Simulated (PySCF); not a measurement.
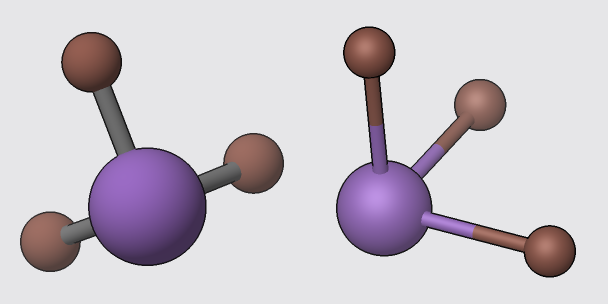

Both panels show the same species. Colours: iridium purple, hydrogen brown.

The species is neutral and a spin singlet.

Which formula does it have?

Answer. IrH₃, 4 atoms: 1 iridium and 3 hydrogen.

How many bonds of each kind are drawn?

Answer. 3 Ir–H. Sticks follow a distance rule.

The parts below concern this one geometry. Atoms keep their numbers from picture to picture. Computed geometry: PBE0/def2-TZVP with core potentials optimisation.

**Geometry**

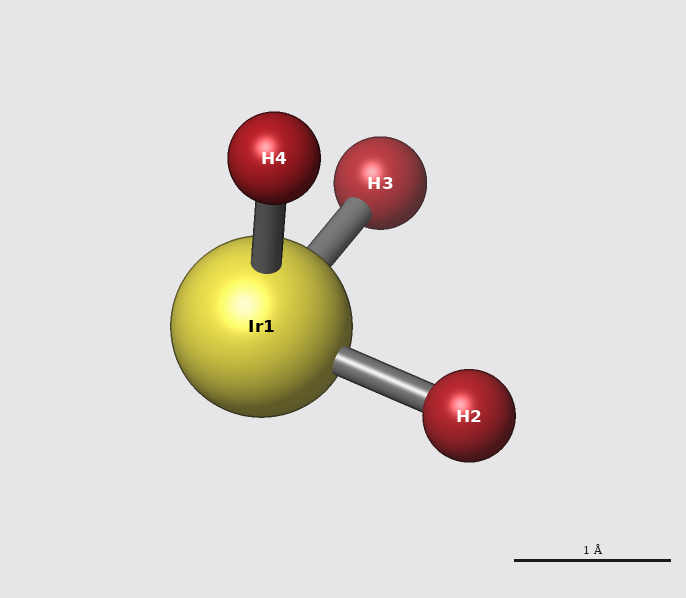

Estimate the angles H2–Ir1–H3.

```json
{"angle": "H2–Ir1–H3", "degrees": "89.5"}
```

**Electronic properties**

Method: RKS-based PBE0, Ir def2-TZVP with ECP60, H def2-TZVP; scalar-relativistic core potentials; density fitting (PySCF 2.14.0).

Predict the main results.

- dipole moment: 2.08 D
- HOMO energy (Kohn–Sham orbital): −6.82 eV
- LUMO energy (Kohn–Sham orbital): −1.47 eV
- HOMO–LUMO gap: 5.35 eV
- mean static polarisability: 35.7 bohr³
- ideal-gas entropy at 298 K (rigid rotor, harmonic): 236.5 J/(mol K)
- harmonic zero-point energy: 57.4 kJ/mol

**Vibrations**

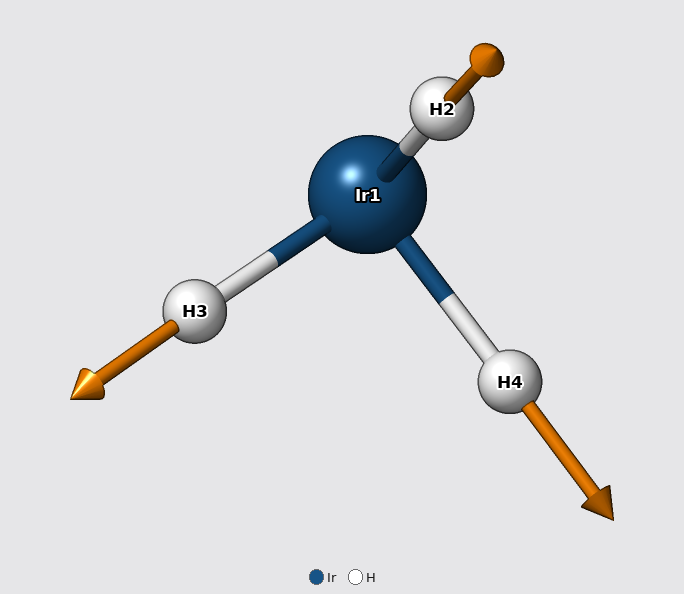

The arrows show one normal mode. Harmonic vibrations computed with RKS-based PBE0, Ir def2-TZVP with ECP60, H def2-TZVP; scalar-relativistic core potentials; density fitting (PySCF 2.14.0) at a stationary point of the same level.

Describe the motion.

Answer. Mostly in-phase stretching of 3 Ir–H bonds.

At what wavenumber does it lie?

Answer. 2475 cm⁻¹, infrared intensity 1.5 km/mol; it is mode 6 of 6 counted from the lowest.

**Charges**

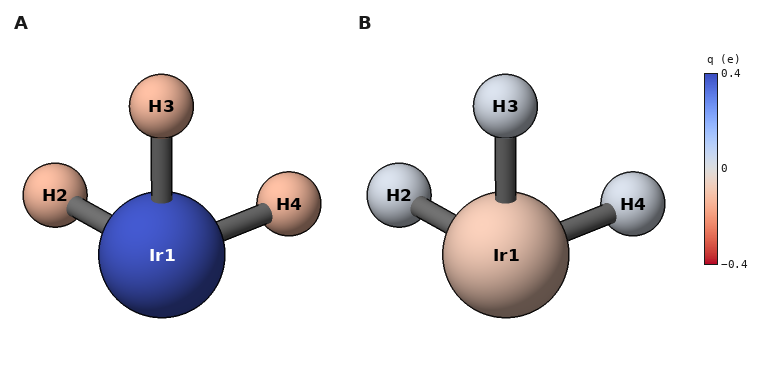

Atomic charges of one calculation by 2 schemes, on one colour scale. Computed with PBE0/def2-TZVP, core potentials on Ir (PySCF 2.14.0).

The schemes are Mulliken, atomic polar tensor. Which panel shows which?

Answer. A atomic polar tensor, B Mulliken.

List the charges (e), one line for each set of equivalent atoms.

```csv
atom,atomic polar tensor,Mulliken
Ir1,0.38,−0.08
"H2, H3, H4",−0.13,0.03
```

**Bond orders**

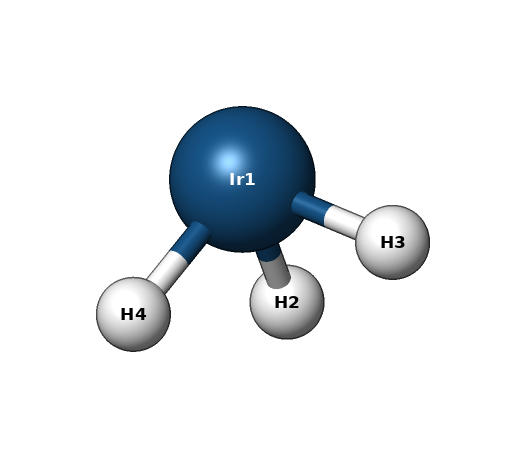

Every bond is drawn as one stick. Level of theory: PBE0/def2-TZVP, core potentials on Ir (PySCF 2.14.0).

List the Mayer bond orders of Ir1–H2 (one bond of each equivalent set).

```json
{"bond": "Ir1–H2", "Mayer order": "1.00", "length (Å)": "1.532"}
```

Mulliken values depend strongly on the basis set and can even reverse the polarity of a bond. The search tried a few shapes and spins; others may lie lower.

Timing: the PySCF run behind this (4 atoms in its input) took 4.8 s on 4 threads (processor not recorded).
